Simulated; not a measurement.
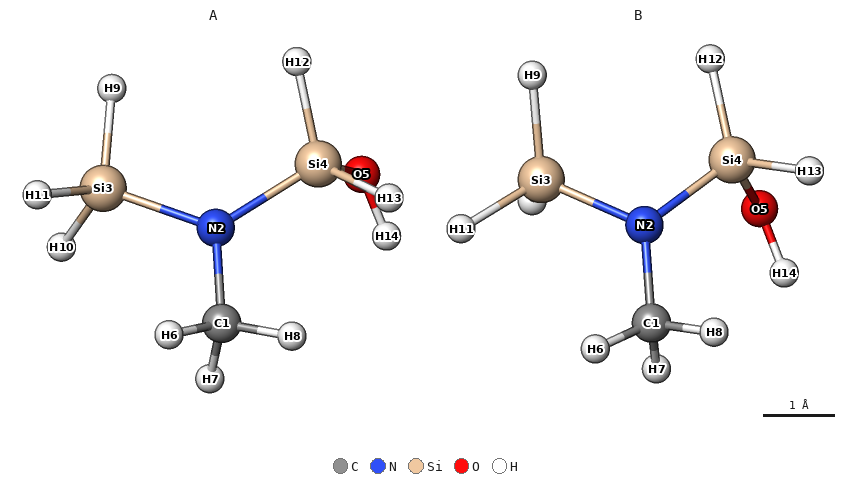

Two geometries of CH$_{9}$NOSi$_{2}$ (coarse preliminary run), drawn at one scale. One is the start of a relaxation, the other its converged end. The picture is a ball-and-stick view, seen at a tilt.

Computed with RKS PBE-D4/def2-SVP. (force threshold 0.03 eV/Å; at most 200 steps)

> Which one is relaxed?

Structure A is the relaxed one. The start comes from a force field. H10 moves most after the best rigid fit: 0.97 Å. By element the largest moves are H 0.97 Å, O 0.62 Å, Si 0.23 Å, N 0.20 Å, C 0.07 Å. Among the contacts that change: Si3–Si4 2.733 → 3.085 Å, Si4–H13 1.428 → 1.509 Å, N2–Si4 1.674 → 1.753 Å, N2–Si3 1.717 → 1.763 Å. Among the angles between lasting bonds that change: Si3–N2–Si4 107.4° → 122.6°, N2–Si4–O5 105.4° → 116.1°, O5–Si4–H12 110.8° → 103.3°. Among other motions, groups turn about N2–Si3 by about 30°. Over 16 accepted moves (17 points after the start) the energy falls by 73.6 kJ/mol. The largest force component goes from 1.7 to 0.023 eV/Å. The line search rejected the trial step at point 7 of the run, counted from 0. The run took 29 s on 4 threads of Arm Neoverse V1, with other jobs on the host.
